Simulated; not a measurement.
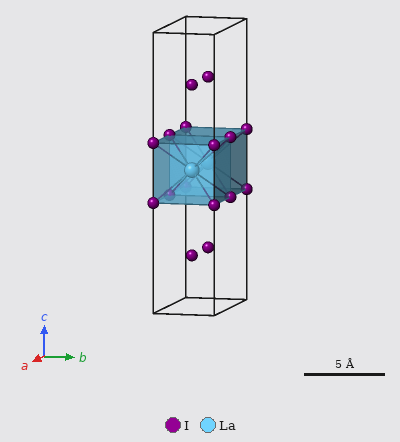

The input geometry (polyhedral view of the 2 × 1 repeat of the cell, with the vacuum cut short, seen slightly off an axis; polyhedra are completed across the faces of the cell).

**Single-point calculation, with input and output: LaI4**

- system: LaI4 (slab, 5 atoms in the cell)
- method: DFT r2SCAN, scalar-relativistic, plane waves, PAW, no spin polarisation

It belongs to a series of runs on one base structure; here: cutoff: 300. Figures and captions count atoms from 1; the log counts them from 0 in places.

**Input file**
```yaml
crystal:
  lattice:
    - [3.9599000285, 0.0, 0.0]
    - [0.0, 3.9599000285, 0.0]
    - [0.0, 0.0, 25.8192109442]
  atoms:
    - { symbol: I, position: [0.5, 0.5, 0.290481379] }
    - { symbol: I, position: [0.0, 0.0, 0.4263150379] }
    - { symbol: La, position: [0.5, 0.5, 0.5] }
    - { symbol: I, position: [0.0, 0.0, 0.5736849621] }
    - { symbol: I, position: [0.5, 0.5, 0.709518621] }
basis:
  ecutwfc: 300
kpoints:
  mp_grid: { grid: [9, 9, 1] }
hamiltonian:
  xc: r2scan
scf:
  occupations: { method: gaussian, width: 0.1 }
output:
  forces: true
  stress: true
  eigenvalues: true
efield:
  axis: 3
  dipole_correction: true
  ramp_width: 0.04
```

Command:
```bash
dft run input.yaml --threads 2 --pin off --max-ram 5632MiB --backend cpu --events-out ev --progress --plain --runs-dir out
```

**Log**
```
Warning: basis.ecutwfc = 300 eV is below the records' recommended 500 eV, and the density's cutoff is lower with it unless basis.ecutrho_ratio is high enough to keep the records' density cutoff: compare with a run at a higher cutoff
Engine: dft, aarch64-unknown-linux-gnu
Pseudopotentials: kind: paw
Pseudopotential: I, paw, valence charge 17, recommended cutoff 500 eV (meta_gga), I.paw
Pseudopotential: La, paw, valence charge 11, recommended cutoff 500 eV (meta_gga), La.paw
Functional definition: r2SCAN
  parameter k0 = 0.174
  parameter k1 = 0.065
  parameter a1 = 4.9479
  exchange = r2scan_x(k0 = k0, k1 = k1, a1 = a1)
  correlation = r2scan_c
Crystal: 5 atoms, lattice volume = 404.866 Å³
Basis set: ecut = 300 eV, 4785 PW (Γ), exchange–correlation on 96×96×600 points (64 copies of the dense FFT grid, shifted against one another)
Bands: 48, of which v1, the nominal top of the filled ones, is band 40 counted from 1 (39 counted from 0)
Symmetry: 8 space group operations
k-points: 15 of 81
Non-local potential: I, projectors of the file, l = 0: 2, l = 1: 2, l = 2: 2, l = 3: 2
Non-local potential: La, projectors of the file, l = 0: 3, l = 1: 2, l = 2: 2, l = 3: 3
PAW form: soft (Blöchl's): semilocal exchange-correlation on the pseudo side does not see the compensation charge
PAW frozen core: I, regenerated for the run's functional (the file was generated under x = pbe(κ = 0.804, μ = 0.2195149727645171), c = pbe(β = 0.06672455060314922))
PAW frozen core: La, regenerated for the run's functional (the file was generated under x = pbe(κ = 0.804, μ = 0.2195149727645171), c = pbe(β = 0.06672455060314922))
PAW one-centre angular grid: I, 590 points (default); XC on 160 Gauss nodes
PAW one-centre angular grid: La, 974 points (default); XC on 160 Gauss nodes
Initial density: superposition of atomic densities (neutral atoms: chi_scale 0, normalization atom), corrected by the library's trained network
Initial wavefunctions: pseudopotential atomic-orbital guess
Functional: x = r2scan, c = r2scan; τ floored in thin density (d = 2e-4 eV/Å³)
SCF iter   1: F=—  HF=-36380.328837 eV  |F-HF|=—  |Δ(HF+E_count)|=         —  Δρ=6.25e-3  dr2=1.84e0  dr2_τ=8.10e-3  ethr=1.77e-3  p=0.000 e·Å  D=1.36e-13 V/Å  ΔV_dip=-0.00 eV  dr2_dipole=2.68e-6  V_vac-E_F(+/−)=6.78/6.78 eV  ⟨swp⟩=6.7  Hψ=3054  notcnv=0
efield: sawtooth ramp at fractional position 0.9800 (placed from the atoms, in the widest stretch of the axis that holds none; the zero of the levels goes with the place), width 0.0400; the density the first Hamiltonian is built on has a dipole p = 0.000 e·Å; the dipole correction subtracts the counter field D = 1.36e-13 V/Å, which shifts the + side's vacuum level by -0.00 eV against the − side's; the planar-averaged density in the ramp window peaks in size at 4.2e-5 e/Å³
preconditioner: auto → LDOS  [metal: Δε(μ)=0.041 eV  Ē_g=6.634 eV  σ=0.100 eV  W_gap=0.23  n_scr=60 (ndim 8)  ℏωp=10.2 eV  f_vac=0.458  D(μ)=5.39/eV (n_scr^D=12)  β→1.0]
SCF iter   2: F=—  HF=-36380.383060 eV  |F-HF|=—  |Δ(HF+E_count)|=   5.42e-2  Δρ=7.30e-3  dr2=2.41e0  dr2_τ=2.00e-2  ethr=1.77e-3  p=-0.000 e·Å  D=-2.22e-5 V/Å  ΔV_dip=0.00 eV  dr2_dipole=1.95e-6  V_vac-E_F(+/−)=7.00/7.00 eV  ⟨swp⟩=3.8  Hψ=1326  notcnv=0  defer=19
SCF iter   3: F=—  HF=-36380.290483 eV  |F-HF|=—  |Δ(HF+E_count)|=   9.26e-2  Δρ=1.10e-3  dr2=2.25e-2  dr2_τ=8.74e-4  ethr=1.77e-3  p=-0.000 e·Å  D=-1.38e-5 V/Å  ΔV_dip=0.00 eV  dr2_dipole=1.02e-6  V_vac-E_F(+/−)=6.89/6.89 eV  ⟨swp⟩=3.2  Hψ=1057  notcnv=0  defer=18
SCF iter   4: F=—  HF=-36380.292777 eV  |F-HF|=—  |Δ(HF+E_count)|=   2.29e-3  Δρ=5.26e-4  dr2=7.35e-3  dr2_τ=3.94e-5  ethr=2.85e-5  p=-0.000 e·Å  D=-1.80e-6 V/Å  ΔV_dip=0.00 eV  dr2_dipole=2.90e-8  V_vac-E_F(+/−)=6.88/6.88 eV  ⟨swp⟩=2.3  Hψ=1072  notcnv=0  defer=17
SCF iter   5: F=—  HF=-36380.292629 eV  |F-HF|=—  |Δ(HF+E_count)|=   1.48e-4  Δρ=2.71e-4  dr2=1.29e-3  dr2_τ=9.41e-6  ethr=9.30e-6  p=-0.000 e·Å  D=-8.73e-7 V/Å  ΔV_dip=0.00 eV  dr2_dipole=2.75e-9  V_vac-E_F(+/−)=6.88/6.88 eV  ⟨swp⟩=2.0  Hψ=790  notcnv=0  defer=17
SCF iter   6: F=—  HF=-36380.292828 eV  |F-HF|=—  |Δ(HF+E_count)|=   1.99e-4  Δρ=1.29e-4  dr2=1.64e-4  dr2_τ=1.09e-6  ethr=1.64e-6  p=0.000 e·Å  D=4.19e-7 V/Å  ΔV_dip=-0.00 eV  dr2_dipole=9.33e-10  V_vac-E_F(+/−)=6.88/6.88 eV  ⟨swp⟩=1.7  Hψ=724  notcnv=0  defer=17
SCF iter   7: F=—  HF=-36380.292979 eV  |F-HF|=—  |Δ(HF+E_count)|=   1.52e-4  Δρ=5.61e-5  dr2=7.19e-5  dr2_τ=2.88e-7  ethr=2.07e-7  p=-0.000 e·Å  D=-1.64e-7 V/Å  ΔV_dip=0.00 eV  dr2_dipole=2.07e-11  V_vac-E_F(+/−)=6.87/6.87 eV  ⟨swp⟩=2.0  Hψ=930  notcnv=0  defer=17
SCF iter   8: F=—  HF=-36380.293016 eV  |F-HF|=—  |Δ(HF+E_count)|=   3.61e-5  Δρ=3.67e-5  dr2=4.01e-5  dr2_τ=6.43e-8  ethr=9.10e-8  p=-0.000 e·Å  D=-2.65e-7 V/Å  ΔV_dip=0.00 eV  dr2_dipole=6.99e-10  V_vac-E_F(+/−)=6.87/6.87 eV  ⟨swp⟩=2.0  Hψ=836  notcnv=0  defer=17
SCF iter   9: F=—  HF=-36380.293022 eV  |F-HF|=—  |Δ(HF+E_count)|=   6.34e-6  Δρ=1.86e-5  dr2=1.29e-5  dr2_τ=1.80e-8  ethr=5.07e-8  p=-0.000 e·Å  D=-1.16e-7 V/Å  ΔV_dip=0.00 eV  dr2_dipole=1.33e-10  V_vac-E_F(+/−)=6.87/6.87 eV  ⟨swp⟩=1.8  Hψ=773  notcnv=0  defer=17
SCF iter  10: F=-36380.293022 eV  HF=-36380.293022 eV  |F-HF|=1.20e-7  |Δ(HF+E_count)|=   4.41e-7  Δρ=3.28e-6  dr2=8.34e-8  dr2_τ=5.26e-10  ethr=1.27e-10  p=-0.000 e·Å  D=-3.20e-8 V/Å  ΔV_dip=0.00 eV  dr2_dipole=6.51e-12  V_vac-E_F(+/−)=6.87/6.87 eV  ⟨swp⟩=11.4  Hψ=3707  notcnv=0
SCF 1 converged in 10 iterations: F = -36380.293022 eV  dr2 = 8.34e-8
  greatest PAW one-centre occupation: 0.999 electrons in one spin orbital (limit 2), on the I atom at site 1 (counted from 0), in its partial waves of l = 2
```

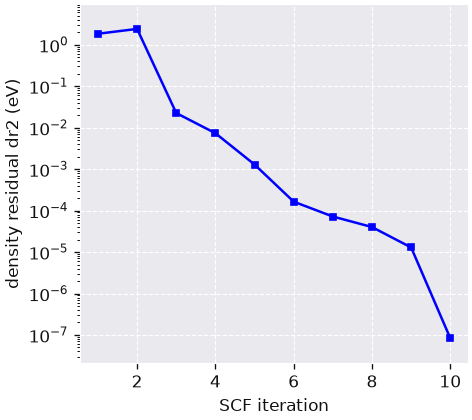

Convergence of the self-consistent field: density residual dr2 against the SCF iteration. The residual falls almost steadily, with no more than small rises.

```
SCF converged after 10 iterations
Free energy (F): -36380.293022 eV
Harris-Foulkes:  -36380.293022 eV  (|F-HF|=1.20e-7)
Internal energy: -36380.259516 eV  (E = F + TS)
E sigma→0 (E₀):  -36380.276269 eV
Entropy (-TS):   -0.033506 eV (-6.701 meV/atom)
Fermi energy:    -0.120712 eV
Dipole field:    D = 0.000002 V/Å  (p = 0.000005 e·Å, saw-weighted, corrected)
Work function:   Φ+ = 6.8740 eV   Φ− = 6.8741 eV
Levels:          The Fermi level and band energies are counted from a zero that moves with the ramp; work functions are not
--- Per-component energies (eV) ---
  E_band       = -2185.528926
  E_kinetic    = 942.874047
  E_local      = -46254.925939  (includes V_loc(G=0)·N_el)
  E_nonlocal   = -272.498115
  E_hartree    = 22920.437870
  E_xc         = -612.189661
  E_vxc        = -714.375490  (∫ρ·V_xc dr)
  E_paw        = -24789.401518  (= ΣΔE_a)
  E_vpaw       = -1768.761961  (= ΣTr[D̂ρ^β])
  E_aug_tail   = 0.005354  (compensation charges beyond the density's cutoff)
  E_vtau       = 41.242651  (kinetic-family band-sum trace: ∫τ·v_τ [+ j·A + Jᵃ·Aᵃ] dr)
  E_efield     = 0.000000  (sawtooth field / dipole correction)
  E_vefield    = 0.000000  (∫n·V_field dr)
  E_ewald      = 11685.077723
  E_core_change = 0.360724  (= ΣΔE_core)
  E_smearing   = -0.033506  (= −TS)
  E_closure    = 0.000000  (closes the sum)
  Σ components = -36380.293022   (vs F -36380.293022, Δ=0.00e0)
--- Forces (eV/Å), atoms counted from 1 ---
  atom   1  I     -0.00000000     0.00000000     0.18514506
  atom   2  I      0.00000000     0.00000000     0.00905188
  atom   3  La     0.00000000     0.00000000     0.00000046
  atom   4  I      0.00000000     0.00000000    -0.00904887
  atom   5  I     -0.00000000     0.00000000    -0.18514451
  max |Σ_I F_I| component: 4.02e-6 eV/Å
--- Stress (GPa, compression-positive) ---
       -1.103688       0.000000      -0.000000
        0.000000      -1.103688       0.000000
       -0.000000       0.000000      -0.807349
  P = ⅓ Tr σ = -1.0049 GPa (-10.049 kbar)
--- Band table (eV; the first three rows and the last of 15) ---
  k-point 0: bands = ["-47.0533", "-47.0512", "-47.0511", "-47.0493", "-47.0300", "-47.0300", "-47.0288", "-47.0288", "-47.0242", "-47.0212", "-45.1569", "-45.1568", "-45.1551", "-45.1547", "-45.0181", "-45.0181", "-45.0177", "-45.0177", "-44.9733", "-44.9725", "-35.1663", "-18.6483", "-18.1803", "-18.1803", "-14.5835", "-13.9681", "-11.8933", "-11.8916", "-5.2723", "-3.2149", "-3.1260", "-3.1260", "-2.8213", "-2.8213", "-1.3432", "-1.2349", "-1.1703", "0.0318", "0.0318", "0.0326", "0.0326", "0.8234", "1.0445", "1.0991", "1.0991", "1.1232", "1.2063", "1.3760"]
  k-point 1: bands = ["-47.0535", "-47.0521", "-47.0506", "-47.0497", "-47.0306", "-47.0304", "-47.0296", "-47.0292", "-47.0240", "-47.0213", "-45.1569", "-45.1567", "-45.1555", "-45.1554", "-45.0186", "-45.0185", "-45.0185", "-45.0182", "-44.9730", "-44.9727", "-35.1619", "-18.6280", "-18.2644", "-18.1739", "-14.4984", "-13.9711", "-11.8589", "-11.8573", "-5.1688", "-3.4930", "-3.3347", "-3.0749", "-3.0653", "-2.8680", "-1.2873", "-1.1550", "-0.9295", "-0.3273", "-0.3143", "0.0628", "0.0631", "0.8905", "0.9780", "1.0900", "1.1036", "1.1273", "1.1921", "1.3601"]
  k-point 2: bands = ["-47.0525", "-47.0525", "-47.0491", "-47.0489", "-47.0301", "-47.0298", "-47.0294", "-47.0292", "-47.0228", "-47.0207", "-45.1557", "-45.1555", "-45.1553", "-45.1551", "-45.0184", "-45.0181", "-45.0180", "-45.0179", "-44.9722", "-44.9717", "-35.1505", "-18.5749", "-18.4634", "-18.1565", "-14.2868", "-13.9783", "-11.7678", "-11.7673", "-4.9241", "-4.2372", "-3.9900", "-3.0899", "-2.9888", "-2.9004", "-1.1674", "-1.1280", "-1.0866", "-1.0239", "-0.3962", "0.1431", "0.1446", "0.8454", "0.9974", "1.0673", "1.1220", "1.1604", "1.1628", "1.3385"]
  k-point 14: bands = ["-47.0530", "-47.0522", "-47.0436", "-47.0433", "-47.0305", "-47.0300", "-47.0296", "-47.0293", "-47.0209", "-47.0194", "-45.1552", "-45.1549", "-45.1502", "-45.1502", "-45.0186", "-45.0185", "-45.0181", "-45.0179", "-44.9705", "-44.9703", "-35.0948", "-18.5985", "-18.5880", "-18.3930", "-13.9746", "-13.6335", "-11.2874", "-11.2873", "-5.2343", "-5.1756", "-4.8448", "-4.5368", "-4.4627", "-2.6054", "-1.7908", "-1.7865", "-1.7806", "-1.7792", "-0.6622", "-0.6449", "0.9798", "0.9838", "1.1589", "1.1957", "1.2590", "1.2917", "1.2938", "1.3869"]
```

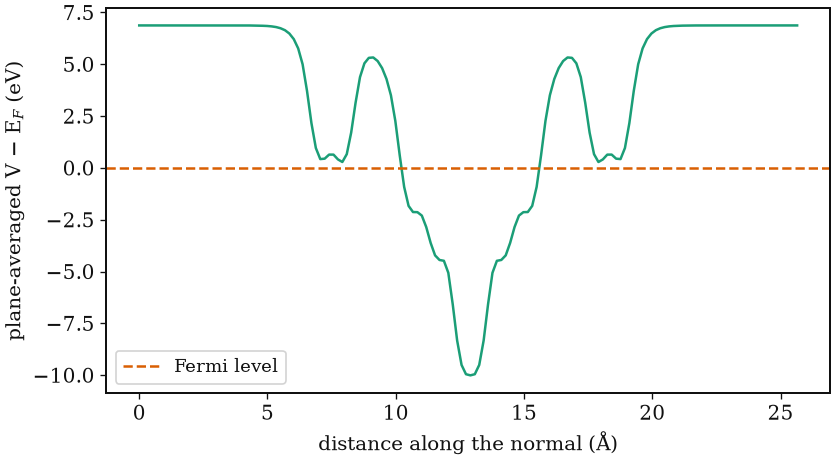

Plane average of the electrostatic potential energy of an electron across the cell, from the Fermi level. The vacuum level lies 6.87 eV above the Fermi level.

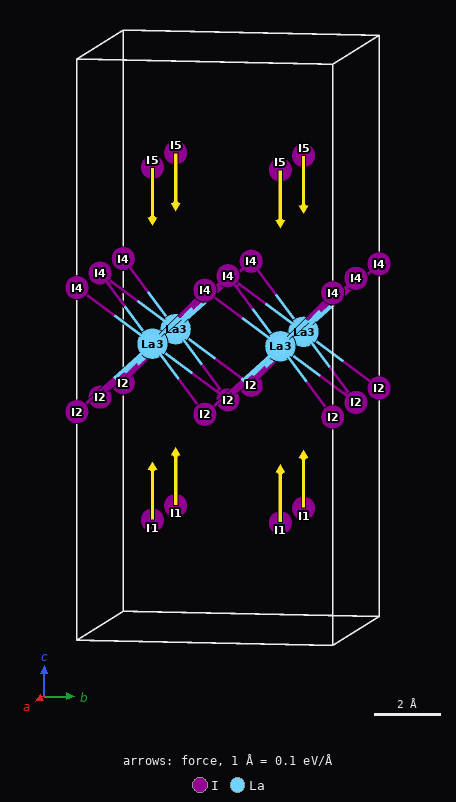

Forces on the atoms as yellow arrows (ball-and-stick view of the 2 × 2 repeat of the cell, with the vacuum cut short, seen slightly off an axis; atoms are numbered from 1 in the order of the input); the smallest are left out. The largest act on I1, I5 (0.19 eV/Å). The geometry is not a stationary point of this energy.

**Summary**

```json
{"quantity": "outcome", "value": "converged"}
{"quantity": "electrons treated", "value": "79"}
{"quantity": "free energy", "value": "−36380.2930 eV"}
{"quantity": "work function, top face", "value": "6.87 eV"}
{"quantity": "work function, bottom face", "value": "6.87 eV"}
{"quantity": "Fermi energy", "value": "−0.121 eV"}
{"quantity": "gap on the k-point mesh", "value": "none (metallic)"}
{"quantity": "work function (upper face)", "value": "6.87 eV"}
{"quantity": "largest force (length of the vector)", "value": "0.185 eV/Å"}
{"quantity": "hardware", "value": "2 threads of Arm Neoverse V1, 24 GiB of memory available, shared host"}
{"quantity": "wall time", "value": "16 s (CPU time 31 s)"}
{"quantity": "peak memory", "value": "0.76 GiB"}
```

**Remarks**

The program warns: the cutoff is below the recommended one. The cell holds an odd number of electrons but the run has no spin polarisation, so it comes out as a metal.
